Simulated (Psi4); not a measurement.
**Energy and gradient calculation, with input and output: H₂O₃**

System: H₂O₃.
Method: wB97X/cc-pVTZ, RKS (Psi4 1.11).

A bond length was changed on purpose from its optimised value.

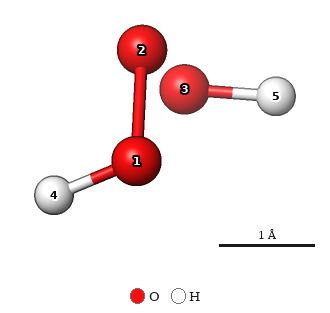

**Figure 1.** The input geometry (ball-and-stick view, seen at a tilt; atoms are numbered from 1 in the order of the input). Sticks are drawn by distance; a stretched bond gets none, so the picture shows separate pieces. Bond lengths as drawn: H–O 0.97 Å and O–O 1.40 Å.

Input file (h2o3.py):
```python
import psi4

psi4.set_memory('2200 MB')
psi4.set_num_threads(1)
psi4.core.set_output_file('output.dat', False)

geom = psi4.geometry("""
0 1
O
O 1 1.402313
O 2 1.6127 1 107.838
H 1 0.968624 2 102.41694 3 -81.61931
H 3 0.968633 2 102.41667 1 -81.61955
symmetry c1
""")

psi4.set_options({
    'basis': 'cc-pVTZ',
    'puream': True,
    'e_convergence': 1e-09,
    'd_convergence': 1e-08,
    'scf_type': 'pk',
    'dft_radial_points': 99,
    'dft_spherical_points': 590,
})

result, w = psi4.gradient('WB97X', return_wfn=True)
psi4.oeprop(w, 'MAYER_INDICES', 'DIPOLE', 'WIBERG_LOWDIN_INDICES')
print('gradient / Eh bohr^-1')
print(result.np.round(6))
print(f'energy = {w.energy():.10f} Eh')
```

Run on 1 thread of Intel Xeon @ 2.50GHz (Skylake/Cascade Lake), 12 GiB of memory available, shared host.

Command:
```bash
python h2o3.py
```

What the program printed:
```
gradient() will perform analytic gradient computation.

   => Loading Basis Set <=

    Name: CC-PVTZ
    Role: ORBITAL
    Keyword: BASIS

         ---------------------------------------------------------
                                   SCF
                              RKS Reference
                        1 Threads,   2098 MiB Core
         ---------------------------------------------------------

  ==> Geometry <==

    Molecular point group: c1
    Full point group: C1

    Geometry (in Angstrom), charge = 0, multiplicity = 1:

       Center              X                  Y                   Z               Mass
    ------------   -----------------  -----------------  -----------------  -----------------
         O            0.000000206485     0.529664970487    -1.087886167388    15.994914619570
         O            0.000000206485     0.529664970487     0.314426832612    15.994914619570
         O            0.000000206485    -1.005506796959     0.808439923975    15.994914619570
         H            0.935865382179     0.391790694564    -1.296163651377     1.007825032230
         H           -0.935875213357    -1.246003048451     0.740996316098     1.007825032230

  Running in c1 symmetry.

  Rotational constants: A =      1.61377  B =      0.31784  C =      0.28002 [cm^-1]
  Rotational constants: A =  48379.53929  B =   9528.50749  C =   8394.93424 [MHz]
  Nuclear repulsion =   75.398038983274660

  Charge       = 0
  Multiplicity = 1
  Electrons    = 26
  Nalpha       = 13
  Nbeta        = 13

  ==> Algorithm <==

  SCF Algorithm Type is PK.
  DIIS enabled.
  MOM disabled.
  Fractional occupation disabled.
  Guess Type is SAD.
  Energy threshold   = 1.00e-09
  Density threshold  = 1.00e-08
  Integral threshold = 1.00e-12

  ==> Primary Basis <==

  Basis Set: CC-PVTZ
    Blend: CC-PVTZ
    Number of shells: 42
    Number of basis functions: 118
    Number of Cartesian functions: 135
    Spherical Harmonics?: true
    Max angular momentum: 3

  ==> DFT Potential <==

   => LibXC <=

    Version 7.1.2

   => Composite Functional: WB97X <=

    wB97X Hyb-GGA Exchange-Correlation Functional

    Deriv               =              1
    GGA                 =           TRUE
    Meta                =          FALSE

    Exchange Hybrid     =           TRUE
    MP2 Hybrid          =          FALSE

   => Exchange-Correlation Functionals <=

    1.0000   wB97X range-separated functional

   => Exact (HF) Exchange <=

    0.8423            HF,LR [omega = 0.3000]
    0.1577               HF

   => LibXC Density Thresholds  <==

    XC_HYB_GGA_XC_WB97X:  1.00E-14

   => Molecular Quadrature <=

    Radial Scheme          =       TREUTLER
    Pruning Scheme         =           NONE
    Nuclear Scheme         =       TREUTLER

    Blocking Scheme        =         OCTREE
    BS radius alpha        =              1
    Pruning alpha          =              1
    Radial Points          =             99
    Spherical Points       =            590
    Total Points           =         282056
    Total Blocks           =           2106
    Max Points             =            256
    Max Functions          =            118
    Weights Tolerance      =       1.00E-15

  ==> Integral Setup <==

  Using in-core PK algorithm.
   Calculation information:
      Number of atoms:                   5
      Number of AO shells:              42
      Number of primitives:             94
      Number of atomic orbitals:       135
      Number of basis functions:       118

      Integral cutoff                 1.00e-12
      Number of threads:                 1

  Performing in-core PK
  Using 73952193 doubles for integral storage.
  We computed 403656 shell quartets total.
  Whereas there are 408156 unique shell quartets.

  Computing range-separated integrals for PK
  We computed 403656 wK shell quartets total.
  Whereas there are 408156 wK unique shell quartets.

  ==> DiskJK: Disk-Based J/K Matrices <==

    J tasked:                  Yes
    K tasked:                  Yes
    wK tasked:                 Yes
    Omega:               3.000E-01
    Memory [MiB]:             1479
    Schwarz Cutoff:          1E-12

  Cached 11.1% of DFT collocation blocks in 0.089 [GiB].

  Minimum eigenvalue in the overlap matrix is 2.5875594678E-03.
  Reciprocal condition number of the overlap matrix is 5.4124399381E-04.
    Using symmetric orthogonalization.

  ==> Pre-Iterations <==

  SCF Guess: Superposition of Atomic Densities via on-the-fly atomic UHF (no occupation information).

   -------------------------
    Irrep   Nso     Nmo
   -------------------------
     A        118     118
   -------------------------
    Total     118     118
   -------------------------

  ==> Iterations <==

                        Total Energy        Delta E     RMS |[F,P]|

   @RKS iter SAD:  -225.70105943938711   -2.25701e+02   0.00000e+00
   @RKS iter   1:  -226.58589130274351   -8.84832e-01   4.91508e-03 DIIS/ADIIS
   @RKS iter   2:  -226.54654608871724    3.93452e-02   6.00115e-03 DIIS/ADIIS
   @RKS iter   3:  -226.69983559358053   -1.53290e-01   1.13924e-03 DIIS/ADIIS
   @RKS iter   4:  -226.70568640938026   -5.85082e-03   2.32838e-04 DIIS/ADIIS
   @RKS iter   5:  -226.70597711111458   -2.90702e-04   6.61608e-05 DIIS
   @RKS iter   6:  -226.70600734401549   -3.02329e-05   3.25781e-05 DIIS
   @RKS iter   7:  -226.70601371624133   -6.37223e-06   1.14338e-05 DIIS
   @RKS iter   8:  -226.70601558357458   -1.86733e-06   2.72190e-06 DIIS
   @RKS iter   9:  -226.70601579898954   -2.15415e-07   6.56510e-07 DIIS
   @RKS iter  10:  -226.70601581108249   -1.20930e-08   1.82006e-07 DIIS
   @RKS iter  11:  -226.70601581247331   -1.39082e-09   7.91784e-08 DIIS
   @RKS iter  12:  -226.70601581272308   -2.49770e-10   2.36433e-08 DIIS
   @RKS iter  13:  -226.70601581274883   -2.57501e-11   8.18525e-09 DIIS
  Energy and wave function converged.

  ==> Post-Iterations <==

   Electrons on quadrature grid:
      Ntotal   =   26.0000001489 ; deviation = 1.489e-07

    Orbital Energies [Eh]
    ---------------------

    Doubly Occupied:

       1A    -19.334132     2A    -19.286829     3A    -19.259397
       4A     -1.294148     5A     -1.137820     6A     -0.982777
       7A     -0.681038     8A     -0.601476     9A     -0.588821
      10A     -0.555742    11A     -0.438753    12A     -0.430355
      13A     -0.420137

    Virtual:

      14A      0.020923    15A      0.117785    16A      0.135890
      17A      0.178742    18A      0.473322    19A      0.497316
      20A      0.581723    21A      0.594296    22A      0.615385
      23A      0.643465    24A      0.658885    25A      0.718686
      26A      0.738633    27A      0.742637    28A      0.781562
      29A      0.840666    30A      0.850417    31A      0.897252
      32A      0.956258    33A      1.030796    34A      1.226097
      35A      1.289764    36A      1.300604    37A      1.426998
      38A      1.482164    39A      1.530601    40A      1.573963
      41A      1.688379    42A      1.777587    43A      1.858829
      44A      1.885779    45A      1.931463    46A      2.011088
      47A      2.059103    48A      2.111049    49A      2.234687
      50A      2.254913    51A      2.340169    52A      2.418616
      53A      2.645237    54A      2.648834    55A      3.275655
      56A      3.315778    57A      3.332609    58A      3.346037
      59A      3.465893    60A      3.495331    61A      3.541515
      62A      3.566380    63A      3.682521    64A      3.722202
      65A      3.739681    66A      3.786419    67A      3.791219
      68A      3.841939    69A      3.868391    70A      4.010396
      71A      4.066978    72A      4.168328    73A      4.198173
      74A      4.303320    75A      4.411275    76A      4.455920
      77A      4.584125    78A      4.732737    79A      4.780757
      80A      4.896902    81A      5.002451    82A      5.026710
      83A      5.111017    84A      5.171733    85A      5.178740
      86A      5.221909    87A      5.445764    88A      5.516692
      89A      5.588496    90A      5.682808    91A      5.907702
      92A      5.978440    93A      6.055740    94A      6.277437
      95A      6.299644    96A      6.313590    97A      6.384673
      98A      6.435311    99A      6.445273   100A      6.468473
     101A      6.573615   102A      6.609011   103A      6.657782
     104A      6.677536   105A      6.703416   106A      6.773898
     107A      6.796914   108A      6.863469   109A      6.897730
     110A      7.011824   111A      7.161939   112A      7.248289
     113A      7.368398   114A      7.570029   115A      7.620287
     116A      9.042471   117A     10.688781   118A     11.029529

    Final Occupation by Irrep:
              A
    DOCC [    13 ]
    NA   [    13 ]
    NB   [    13 ]

  @RKS Final Energy:  -226.70601581274883

   => Energetics <=

    Nuclear Repulsion Energy =             75.3980389832746596
    One-Electron Energy =                -461.6045556403956311
    Two-Electron Energy =                 178.2843787100487134
    DFT Exchange-Correlation Energy =     -18.7838778656765868
    Empirical Dispersion Energy =           0.0000000000000000
    VV10 Nonlocal Energy =                  0.0000000000000000
    Total Energy =                       -226.7060158127488307

Computation Completed

Properties will be evaluated at   0.000000,   0.000000,   0.000000 [a0]

Properties computed using the SCF density matrix

 Multipole Moments:

 ------------------------------------------------------------------------------------
     Multipole            Electronic (a.u.)      Nuclear  (a.u.)        Total (a.u.)
 ------------------------------------------------------------------------------------

 L = 1.  Multiply by 2.5417464519 to convert [e a0] to [Debye]
 Dipole X            :          0.0186612           -0.0000092            0.0186520
 Dipole Y            :          0.5781906           -0.8005394           -0.2223488
 Dipole Z            :          0.1426619           -0.5202844           -0.3776224
 Magnitude           :                                                    0.4386178

 ------------------------------------------------------------------------------------

	total time  =         41 seconds =       0.68 minutes

         ------------------------------------------------------------
                                   SCF GRAD
         ------------------------------------------------------------

  ==> Geometry <==

    Molecular point group: c1
    Full point group: C1

    Geometry (in Angstrom), charge = 0, multiplicity = 1:

       Center              X                  Y                   Z               Mass
    ------------   -----------------  -----------------  -----------------  -----------------
         O            0.000000206485     0.529664970487    -1.087886167388    15.994914619570
         O            0.000000206485     0.529664970487     0.314426832612    15.994914619570
         O            0.000000206485    -1.005506796959     0.808439923975    15.994914619570
         H            0.935865382179     0.391790694564    -1.296163651377     1.007825032230
         H           -0.935875213357    -1.246003048451     0.740996316098     1.007825032230

  Nuclear repulsion =   75.398038983274660

  ==> Basis Set <==

  Basis Set: CC-PVTZ
    Blend: CC-PVTZ
    Number of shells: 42
    Number of basis functions: 118
    Number of Cartesian functions: 135
    Spherical Harmonics?: true
    Max angular momentum: 3

  ==> DirectJKGrad: Integral-Direct SCF Gradients <==

    Gradient:                    1
    J tasked:                  Yes
    K tasked:                  Yes
    wK tasked:                 Yes
    Omega:               3.000E-01
    Integrals threads:           1
    Schwarz Cutoff:          1E-12

  ==> DFT Potential <==

   => LibXC <=

    Version 7.1.2

   => Composite Functional: WB97X <=

    wB97X Hyb-GGA Exchange-Correlation Functional

    Deriv               =              1
    GGA                 =           TRUE
    Meta                =          FALSE

    Exchange Hybrid     =           TRUE
    MP2 Hybrid          =          FALSE

   => Exchange-Correlation Functionals <=

    1.0000   wB97X range-separated functional

   => Exact (HF) Exchange <=

    0.8423            HF,LR [omega = 0.3000]
    0.1577               HF

   => LibXC Density Thresholds  <==

    XC_HYB_GGA_XC_WB97X:  1.00E-14

   => Molecular Quadrature <=

    Radial Scheme          =       TREUTLER
    Pruning Scheme         =           NONE
    Nuclear Scheme         =       TREUTLER

    Blocking Scheme        =         OCTREE
    BS radius alpha        =              1
    Pruning alpha          =              1
    Radial Points          =             99
    Spherical Points       =            590
    Total Points           =         282056
    Total Blocks           =           2106
    Max Points             =            256
    Max Functions          =            118
    Weights Tolerance      =       1.00E-15

  -Total Gradient:
     Atom            X                  Y                   Z
    ------   -----------------  -----------------  -----------------
       1       -0.001531865007     0.003790764761    -0.023165023987
       2        0.005191636438     0.059311406225     0.001631540197
       3       -0.005235834959    -0.053646408740     0.019910869718
       4        0.002064311434    -0.000122551569    -0.001312269732
       5       -0.000490033345    -0.009330717643     0.002932771746

	total time  =         34 seconds =       0.57 minutes

Properties will be evaluated at   0.000000,   0.000000,   0.000000 [a0]
OEProp: No title given, name of density matrix used for the following properties is 'SCF density'

 Multipole Moments:

 ------------------------------------------------------------------------------------
     Multipole            Electronic (a.u.)      Nuclear  (a.u.)        Total (a.u.)
 ------------------------------------------------------------------------------------

 L = 1.  Multiply by 2.5417464519 to convert [e a0] to [Debye]
 Dipole X            :          0.0186612           -0.0000092            0.0186520
 Dipole Y            :          0.5781906           -0.8005394           -0.2223488
 Dipole Z            :          0.1426619           -0.5202844           -0.3776224
 Magnitude           :                                                    0.4386178

 ------------------------------------------------------------------------------------

  Mayer Bond Indices:

  Irrep: 1 Size: 5 x 5

                 1                   2                   3                   4                   5

    1     0.00000000000000     0.99634522059562     0.07593416723890     0.98396689278269     0.01173496560344
    2     0.99634522059562     0.00000000000000     0.90721886540425     0.02644132198251     0.02224756056242
    3     0.07593416723890     0.90721886540425     0.00000000000000     0.01239253377865     0.98793225236417
    4     0.98396689278269     0.02644132198251     0.01239253377865     0.00000000000000     0.00045208651500
    5     0.01173496560344     0.02224756056242     0.98793225236417     0.00045208651500     0.00000000000000

  Atomic Valences:

 #  #
 Irrep: 1
      1:    2.067981246220655
      2:    1.952252968544805
      3:    1.983477818785972
      4:    1.023252835058861
      5:    1.022366865045027

  Wiberg Bond Indices using Orthogonal Lowdin Orbitals:

  Irrep: 1 Size: 5 x 5

                 1                   2                   3                   4                   5

    1     0.00000000000000     1.45213917206751     0.12322413634276     1.50240209490205     0.02053481803195
    2     1.45213917206751     0.00000000000000     1.12327554884218     0.16790772154400     0.11980032366222
    3     0.12322413634276     1.12327554884218     0.00000000000000     0.02160266537684     1.56659474062210
    4     1.50240209490205     0.16790772154400     0.02160266537684     0.00000000000000     0.00325920100943
    5     0.02053481803195     0.11980032366222     1.56659474062210     0.00325920100943     0.00000000000000

  Atomic Valences:

 #  #
 Irrep: 1
      1:    3.098300221344266
      2:    2.863122766115903
      3:    2.834697091183875
      4:    1.695171682832312
      5:    1.710189083325699
```

Standard output:
```
gradient / Eh bohr^-1
[[-0.001532  0.003791 -0.023165]
 [ 0.005192  0.059311  0.001632]
 [-0.005236 -0.053646  0.019911]
 [ 0.002064 -0.000123 -0.001312]
 [-0.00049  -0.009331  0.002933]]
energy = -226.7060158127 Eh
```

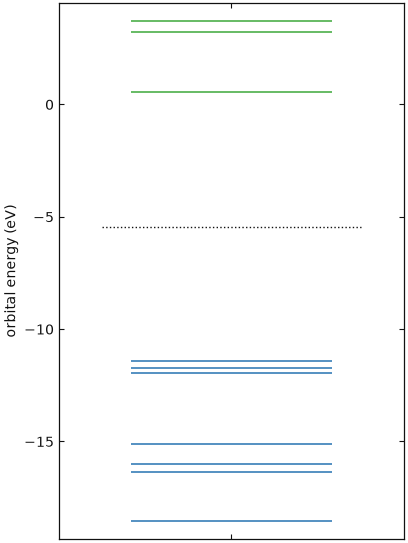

**Figure 2.** Orbital energies near the frontier; the dotted line parts filled from empty levels, and levels within 0.02 eV of each other stand side by side. Highest filled −11.43 eV, lowest empty 0.57 eV, 12.00 eV apart.

Summary:

| quantity | value |
| --- | --- |
| outcome | converged |
| total energy | −226.706016 hartree |
| basis functions | 118 |
| largest force | 3.063 eV/Å |
| HOMO | −11.43 eV |
| LUMO | 0.57 eV |
| dipole moment | 1.11 D |
| wall time | 77 s |
| peak memory | 0.89 GiB |
